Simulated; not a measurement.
## Geometry relaxation of HfHS$_{2}$ (part 1 of 4)

System: HfHS$_{2}$ (slab, 4 atoms in the cell).
Method: DFT, PBEsol, dispersion d3bj, plane waves, PAW, PAW set soft_1, spin-polarised.

The input holds or restrains some coordinates. Forces given for the steps count only the free coordinates. Figures and captions count atoms from 1; the log counts them from 0 in places.

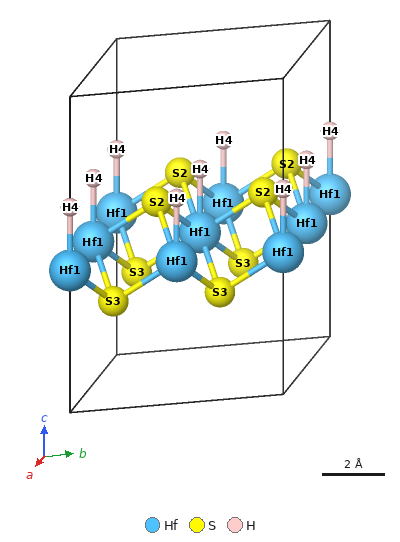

Figure 1. The structure as given in the input (ball-and-stick view of the 2 × 2 repeat of the cell, with the vacuum cut short, seen slightly off an axis; atoms are numbered from 1 in the order of the input). An atom can appear more than once, as a periodic image.

Key numbers

- outcome: converged under the restraints of the input
- electrons treated: 39
- free energy: −17387.9901 eV
- Fermi energy: −0.749 eV
- gap on the k-point mesh: none (metallic)
- net moment of the cell: 0.45 μB
- integrated absolute moment: 0.45 μB
- final volume: 208.76 Å³
- largest force (length of the vector) at the end, held atoms and coordinates included: 1.168 eV/Å
- hardware: 1 thread of Intel Xeon @ 2.50GHz (Skylake/Cascade Lake), 64 GiB of memory available, shared host
- wall time: 79 s
- peak memory: 0.51 GiB

Settings chosen away from the usual ones: hamiltonian.xc set to pbesol (from pbe); basis.ecutwfc removed. The program warns: the PAW datasets were made with another functional. Spin–orbit coupling is left out, which matters for Hf.

Input file
```yaml
crystal:
  lattice:
    - [3.6184387089, 0.0, 0.0]
    - [-1.8092193545, 3.1336598439, 0.0]
    - [0.0, 0.0, 18.4110907888]
  atoms:
    - { symbol: Hf, position: [0.0, 0.0, 0.2963184233] }
    - { symbol: S, position: [0.3333333333, 0.6666666667, 0.3753764982] }
    - { symbol: S, position: [0.6666666667, 0.3333333333, 0.2172603484] }
    - { symbol: H, position: [1.0, 1.0, 0.4114760034], spin: 1.0 }
kpoints:
  mp_grid: { grid: [9, 9, 1] }
hamiltonian:
  xc: pbesol
  pseudopotentials: { kind: paw, paw: { folder: soft_1 } }
  dispersion: d3bj
scf:
  occupations: { method: gaussian, width: 0.05 }
output:
  forces: true
  eigenvalues: true
magnetization:
  spin_polarized: true
relax:
  adjacent_minimum: "off"
  f_tol: 0.025
  max_steps: 16
  constraints: [{ sites: [0, 1, 2] }, { sites: [3], fix: xy }]
efield:
  axis: 3
  dipole_correction: true
  ramp_width: 0.04
```

Run as:
```bash
dft run input.yaml --threads 1 --pin off --max-ram 3072MiB --backend cpu --events-out ev --progress --plain --runs-dir out
```

What the program printed
```
Warning: [file] the record states the generating functional pbe (its physics header spells it `PBE`), which answers neither for hamiltonian.xc's functional nor for the pbesol family's — results may be inconsistent (PPs are generated against a specific XC)
Warning: [file] the record states the generating functional pbe (its physics header spells it `PBE`), which answers neither for hamiltonian.xc's functional nor for the pbesol family's — results may be inconsistent (PPs are generated against a specific XC)
Warning: [file] the record states the generating functional pbe (its physics header spells it `PBE`), which answers neither for hamiltonian.xc's functional nor for the pbesol family's — results may be inconsistent (PPs are generated against a specific XC)
Engine: dft, x86_64-unknown-linux-gnu
Pseudopotentials: kind: paw
Pseudopotential: Hf, paw, valence charge 26, recommended cutoff 420 eV (normal), [file]
Pseudopotential: S, paw, valence charge 6, recommended cutoff 420 eV (normal), [file]
Pseudopotential: H, paw, valence charge 1, recommended cutoff 420 eV (normal), [file]
Functional definition: PBEsol
  exchange = pbesol_x
  correlation = pbesol_c
Crystal: 4 atoms, lattice volume = 208.763 Å³
Basis set: ecut = 420 eV, 4045 PW (Γ), exchange–correlation on 50×50×250 points (8 copies of the dense FFT grid, shifted against one another)
Bands: 24, of which v1, the nominal top of the filled ones, is band 20 counted from 1 (19 counted from 0)
Symmetry: 6 space group operations
k-points: 12 of 81 (time reversal used)
Non-local potential: Hf, projectors of the file, l = 0: 3, l = 1: 2, l = 2: 2, l = 3: 3
Non-local potential: S, projectors of the file, l = 0: 2, l = 1: 2, l = 2: 1
Non-local potential: H, projectors of the file, l = 0: 2, l = 1: 1
PAW form: soft (Blöchl's): semilocal exchange-correlation on the pseudo side does not see the compensation charge
PAW frozen core: Hf, regenerated for the run's functional, and the local potential with it (the file was generated under x = pbe(κ = 0.804, μ = 0.2195149727645171), c = pbe(β = 0.06672455060314922))
PAW frozen core: S, regenerated for the run's functional, and the local potential with it (the file was generated under x = pbe(κ = 0.804, μ = 0.2195149727645171), c = pbe(β = 0.06672455060314922))
PAW one-centre angular grid: Hf, 590 points (default); XC on 64 Gauss nodes
PAW one-centre angular grid: S, 110 points (default); XC on 64 Gauss nodes
PAW one-centre angular grid: H, 110 points (default); XC on 64 Gauss nodes
Initial density: superposition of atomic densities (neutral atoms: chi_scale 0, normalization atom)
Starting moments: Σ|m| = 1 μB on 1 of 4 sites
Initial wavefunctions: pseudopotential atomic-orbital guess
Functional: x = pbesol(κ = 0.804, μ = 0.12345679012345678), c = pbesol(β = 0.046)
```
